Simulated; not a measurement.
**CH₃AlClFGe: density, localisation and related maps**

Input

```
crystal:
  periodic: [false, false, false]
  atoms:
    - {symbol: C, position_ang: [0.779013, 0.235995, -0.923356]}
    - {symbol: Al, position_ang: [-1.029345, -0.115704, -0.131527]}
    - {symbol: Cl, position_ang: [0.059788, 0.444007, 1.963759]}
    - {symbol: F, position_ang: [-2.115066, 1.137948, -0.375618]}
    - {symbol: Ge, position_ang: [1.915016, -0.096771, 0.587176]}
    - {symbol: H, position_ang: [0.645325, 1.333704, -1.033297]}
    - {symbol: H, position_ang: [-1.614909, -1.571930, 0.060723]}
    - {symbol: H, position_ang: [1.135924, -0.185573, -1.874542]}
basis:
  gaussian:
    orbitals: def2-TZVPD
hamiltonian:
  xc: {name: PBE0}
output: {forces: true, orbitals: {seedname: orbitals}}
```

Run with:

```sh
dft run input.yaml --threads 2 --pin off --max-ram 4350MiB --events-out events.jsonl --progress --plain --runs-dir runs
```

Geometry: PBE0-D3(BJ)/def2-SVP.

These are results of isolated molecule in a Gaussian basis; Kohn-Sham density functional theory, functional PBE0, not measurements.

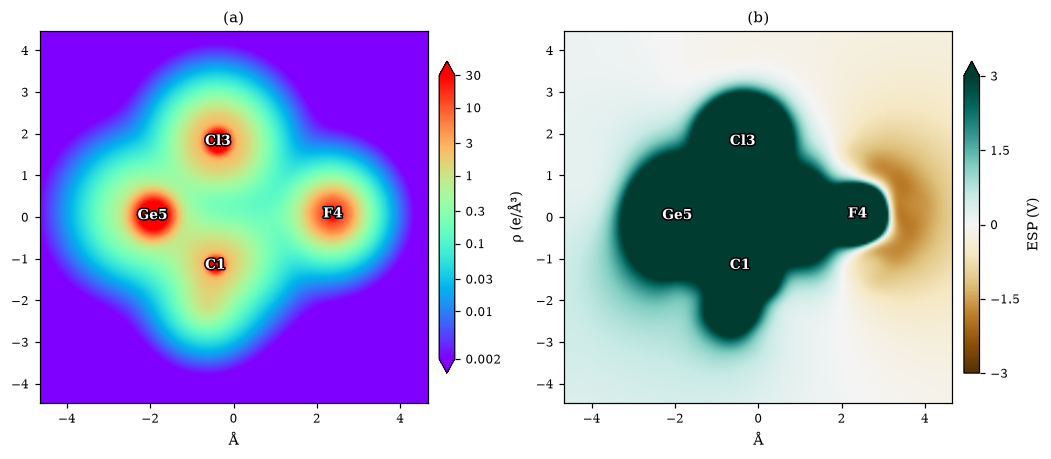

Figure 1. (a) electron density; (b) electrostatic potential on the plane of atoms C1, Ge5 and Cl3.

### Interpret the plot.

The section cuts through C, Cl, F and Ge sites.
C–Ge (1.92 Å): the density is about 0.92 e/Å³ at the midpoint.
Ge–Cl (2.37 Å): the density is about 0.51 e/Å³ at the midpoint, with its minimum of 0.46 e/Å³ about 1.0 Å from Ge.
In this plane, outside the dense part of the molecule, the potential is most negative (−1.9 V) near F4.

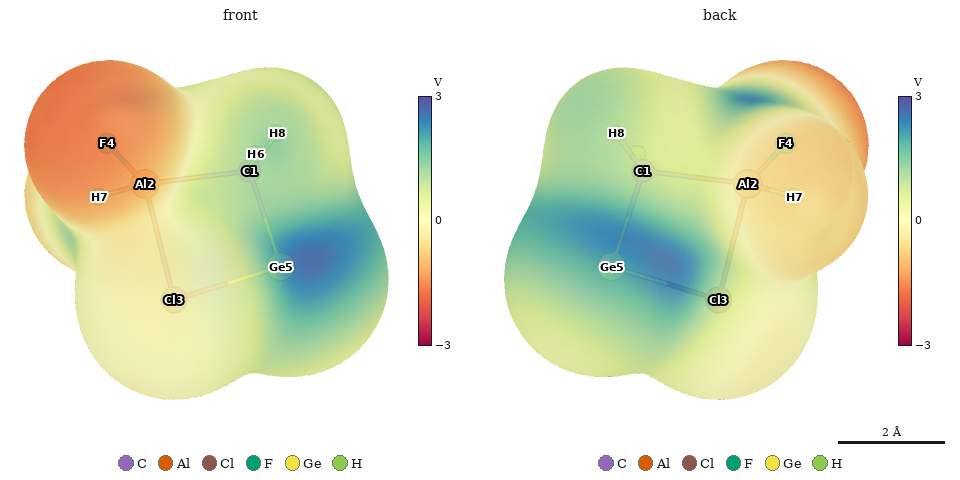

Figure 2. The electrostatic potential painted on the density surface at 0.002 e/bohr³, seen from the front and from behind; red is negative and blue positive.

### Which sites attract a positive test charge, and which a negative one?

A positive charge is drawn to the negative regions and a negative charge to the positive ones. The most negative region (about −1.7 V) lies over F4, the most positive (about +2.6 V) over Ge5.

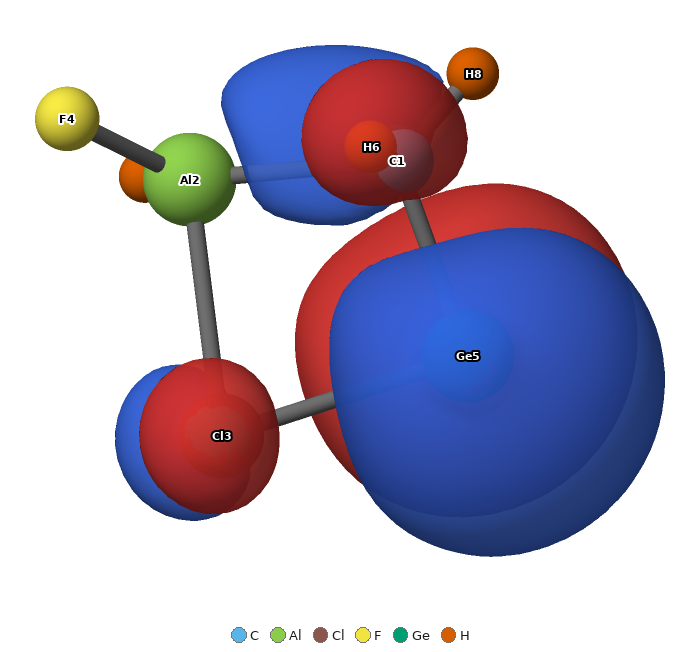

Figure 3. The LUMO at ±0.08 Å⁻³ᐟ² (red and blue are the two phases), seen at a tilt.

### Where does this orbital lie, and at what energy?

It lies mainly on Ge5 (about 75 %), C1 (about 5 %) and Cl3 (about 5 %). Its energy is −3.23 eV.

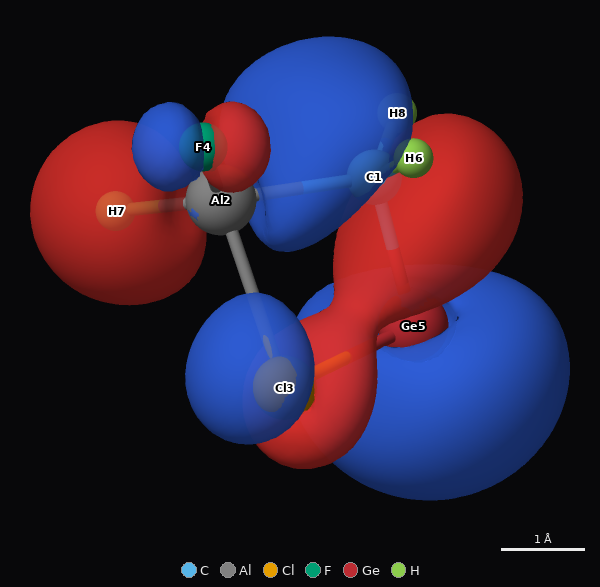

Figure 4. The HOMO at ±0.06 Å⁻³ᐟ² (red and blue are the two phases), seen at a tilt.

### Where does this orbital lie, and at what energy?

It lies mainly on Ge5 (about 40 %), C1 (about 30 %), Al2 (about 10 %) and H7 (about 5 %). Its energy is −7.38 eV.

Timing: the run behind this (8 atoms in its input) needed 14 s on 2 threads of Intel Xeon Platinum 8259CL (Skylake/Cascade Lake). The host was shared, so the time is rough. The program was a development build.
